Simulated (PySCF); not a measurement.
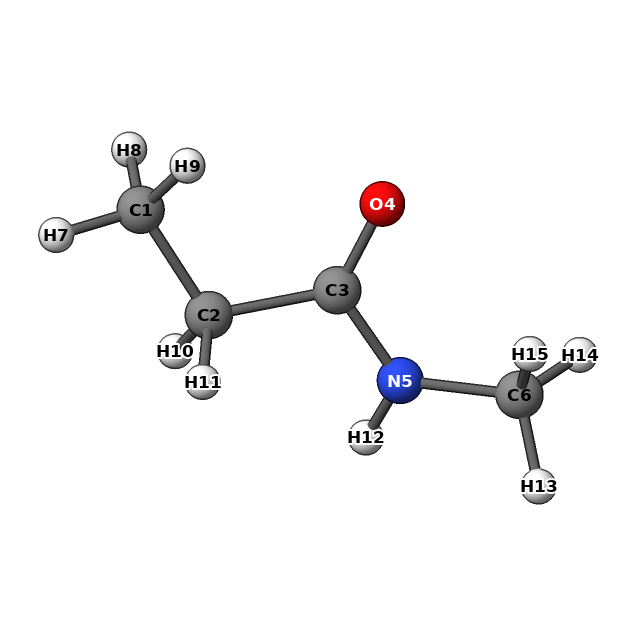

The questions are on isotropic NMR shieldings of the H atoms. Geometry: an image of a reaction path computed with GFN2-xTB, not a minimum. Properties computed with GIAO PBE0/pcSseg-1 NMR shielding, non-relativistic, gas phase (PySCF 2.14.0).

> Which H atom is the most shielded (lowest chemical shift)?

H7 (30.96 ppm).

> Which H atom is the least shielded (highest chemical shift)?

H12 (27.63 ppm).

> How wide is the range of H shifts?

3.33 ppm.

Give the isotropic NMR shieldings of the H atoms atom by atom.

| atom | σ (ppm) |
| --- | --- |
| H7 | 30.96 |
| H8 | 30.81 |
| H9 | 29.83 |
| H10 | 29.72 |
| H11 | 29.55 |
| H12 | 27.63 |
| H13 | 29.19 |
| H14 | 28.81 |
| H15 | 28.27 |

Run time: the PBE0/pcSseg-1 NMR shielding run behind this (15 atoms in its input) took 13 s of wall time on one thread of Intel Xeon Platinum 8488C, with a peak memory of 0.72 GiB. The host was shared with other jobs.
